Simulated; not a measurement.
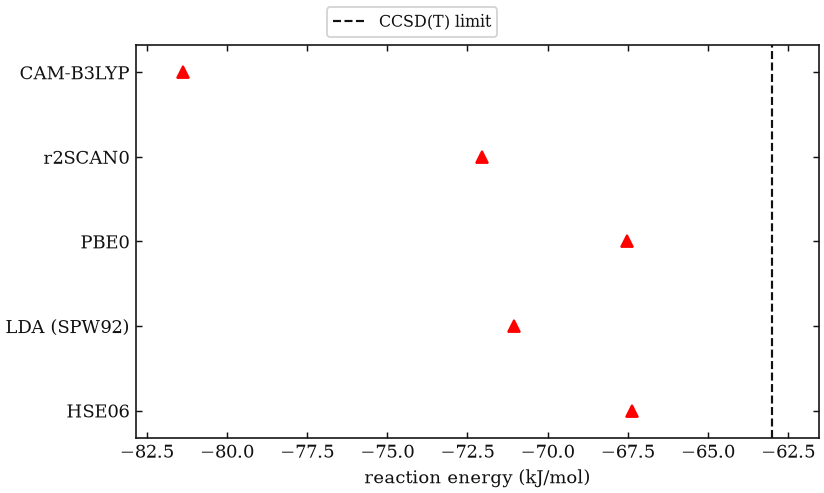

Electronic reaction energy of BNH₄SeO (NB(O)[SeH]) + H₂O (O) → BNH₄O₂ (NB(O)O) + H₂Se ([SeH2]) (SMILES in brackets) at several levels (functionals in def2-TZVPP unless a basis is named), isolated molecules at PBE0-D4 triple-zeta geometries, minima by their frequencies, no zero-point or thermal terms. The line is frozen-core CCSD(T) at the basis limit (MP2 extrapolated from triple and quadruple zeta, plus CCSD(T) less MP2 in a smaller set). The limit lies 4.6 kJ/mol from CCSD(T)/def2-TZVPP, so the line itself is uncertain by a part of that.

What range do the values span, the line included?

From −81.4 kJ/mol (CAM-B3LYP) to −63.0 kJ/mol (CCSD(T) limit).

What do zero-point energy and temperature add?

Zero-point change −3.1 kJ/mol; at 298.15 K and 1 bar the CCSD(T) limit plus thermal terms gives an enthalpy of reaction of −68.0 and a free energy of −68.3 kJ/mol (harmonic PBE0-D4 modes, ideal gas).

Note: no scalar relativity up to krypton; outer-core shells are correlated without core-valence functions, which makes the correlated values less sure.
